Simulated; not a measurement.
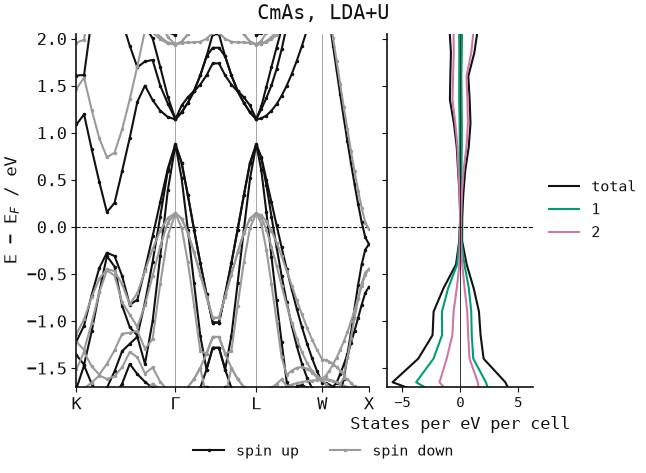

Band structure and density of states. Energies are counted from the Fermi level. The partial curves are projected on Löwdin-orthogonalised atomic shells. Spin-down states are drawn negative.

The material is CmAs, space group Fm-3m (No. 225), 4 atoms in the cell, a structure borrowed from another compound.

Level of theory: DFT with LDA, PAW plane waves, Ueff = 6.62 eV on Cm f, spin-polarised, 5×5×5 k mesh, 420 eV cutoff.

> The numbered curves are projections. Which is which? The candidates: As 4p, Cm 6d.

1 is As 4p; 2 is Cm 6d.

> Is there a gap at the Fermi level?

A metal: bands cross the Fermi level along this path.

The run may have settled in a state above the lowest, so this need not be the ground state. The structure was built from a prototype or by substitution, so it need not be a known phase. The cell is at −7 GPa in this functional. Spin-orbit coupling is left out, which matters for Cm.

Run time: the run behind this (4 atoms in its input) took 27 s of wall time on one thread (processor not recorded). The program was a development build.
